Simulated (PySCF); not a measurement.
Run report: C5H5P, NMR shielding calculation

- system: C5H5P (phosphorin), SMILES c1ccpcc1
- method: GIAO PBE0/pcSseg-1 NMR shielding, non-relativistic, gas phase (PySCF 2.14.0)

The geometry comes from this level: GFN2-xTB. It belongs to a series of runs on one base structure; here: PBE0/pcSseg-1; level_shift 0.3; conv 1e-08. Figures and captions count atoms from 1; the log counts them from 0 in places.

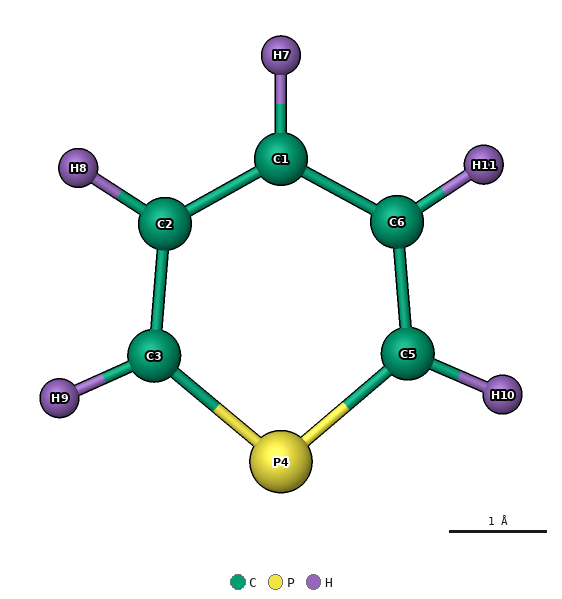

Fig. 1: The input geometry (ball-and-stick view, seen on its broad side; atoms are numbered from 1 in the order of the input).

**Input file**
```
{"job": {"kind": "nmr", "xc": "PBE0", "basis": "pcSseg-1", "pop": false, "scf": {"level_shift": 0.3, "conv": 1e-08}}, "charge": 0, "multiplicity": 1}
C     -0.040792     1.143265    -0.059314
C     -1.231235     0.433938    -0.023260
C     -1.293785    -0.941906     0.043021
P      0.073302    -2.008064     0.093889
C      1.359496    -0.846078     0.039498
C      1.197716     0.521519    -0.028027
H     -0.079867     2.221954    -0.112895
H     -2.160058     0.990769    -0.048530
H     -2.269668    -1.412032     0.066520
H      2.366645    -1.244522     0.061094
H      2.083670     1.143828    -0.057960
```

The first line tells a small driver script what to run in PySCF; the rest is the geometry in Å.

Hardware: 1 CPU thread, shared host.

Run as:
```bash
OMP_NUM_THREADS=1 python <driver script> task.json out
```

**The program's output**
```
final grid: 94832 points
cycle   1  E = -534.4497751977  dE =  9.472e-01  |g| = 2.355e-01  |ddm| = 3.242e+00
cycle   2  E = -534.4730791246  dE = -2.330e-02  |g| = 7.463e-02  |ddm| = 4.815e-01
cycle   3  E = -534.4751730476  dE = -2.094e-03  |g| = 3.460e-02  |ddm| = 1.749e-01
cycle   4  E = -534.4756560231  dE = -4.830e-04  |g| = 9.896e-03  |ddm| = 7.101e-02
cycle   5  E = -534.4757291221  dE = -7.310e-05  |g| = 4.040e-03  |ddm| = 3.079e-02
cycle   6  E = -534.4757456349  dE = -1.651e-05  |g| = 2.075e-03  |ddm| = 1.486e-02
cycle   7  E = -534.4757502417  dE = -4.607e-06  |g| = 1.044e-03  |ddm| = 7.261e-03
cycle   8  E = -534.4757516298  dE = -1.388e-06  |g| = 6.294e-04  |ddm| = 3.538e-03
cycle   9  E = -534.4757521079  dE = -4.781e-07  |g| = 3.645e-04  |ddm| = 1.601e-03
cycle  10  E = -534.4757522587  dE = -1.508e-07  |g| = 2.404e-04  |ddm| = 8.255e-04
cycle  11  E = -534.4757523108  dE = -5.210e-08  |g| = 1.448e-04  |ddm| = 4.364e-04
cycle  12  E = -534.4757523272  dE = -1.639e-08  |g| = 9.823e-05  |ddm| = 2.378e-04
cycle  13  E = -534.4757523330  dE = -5.813e-09  |g| = 5.872e-05  |ddm| = 1.269e-04
level shift removed, Fock matrix diagonalised once more
converged SCF energy = -534.4757523330

GIAO shielding tensors (ppm)
atom      isotropic    diamagn.    paramagn.     s11        s22        s33       span
  0 C       53.072     255.292    -202.220    -52.940     33.057    179.098    232.037
  1 C       48.300     253.160    -204.860    -67.530     31.999    180.430    247.960
  2 C       21.157     262.006    -240.848   -148.739     28.750    183.461    332.201
  3 P       83.889     966.819    -882.930   -203.955    -67.709    523.331    727.286
  4 C       21.207     262.008    -240.801   -148.672     28.792    183.501    332.173
  5 C       48.332     253.154    -204.823    -67.481     32.013    180.464    247.945
  6 H       23.928      31.181      -7.253     20.439     24.285     27.061      6.623
  7 H       23.507      30.562      -7.056     19.509     23.946     27.065      7.556
  8 H       22.437      30.321      -7.884     19.384     20.776     27.152      7.767
  9 H       22.440      30.324      -7.884     19.387     20.778     27.155      7.769
 10 H       23.510      30.565      -7.056     19.512     23.949     27.069      7.557
```

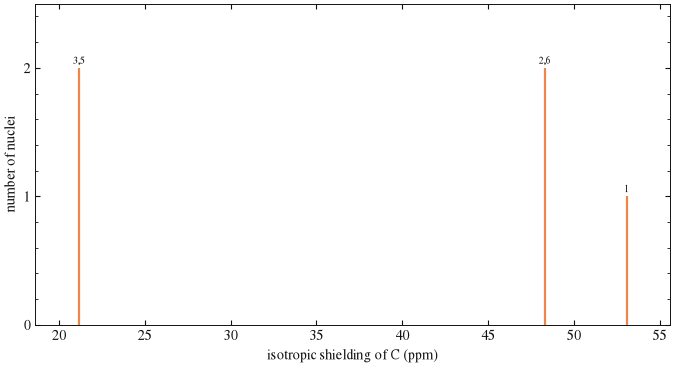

Fig. 2: Isotropic shieldings of the carbon nuclei in this fixed geometry, labelled by atom number; shielding grows to the right, so chemical shift grows to the left. The least shielded is C3 (21.2 ppm), the most shielded C1 (53.1 ppm).

**Key numbers**

| quantity | value |
| --- | --- |
| outcome | converged |
| total energy | −534.475752 hartree |
| HOMO | −7.20 eV |
| LUMO | −1.49 eV |
| dipole moment | 1.69 D |
| isotropic shielding, C | 21.2 to 53.1 ppm |
| isotropic shielding, P | 83.9 ppm |
| isotropic shielding, H | 22.4 to 23.9 ppm |
| wall time | 9.6 s |
| peak memory | 0.69 GiB |

Settings chosen away from the usual ones: PBE0/pcSseg-1; level_shift 0.3; conv 1e-08.

Hardware: one thread of Arm Neoverse V2. The machine was shared with other jobs.
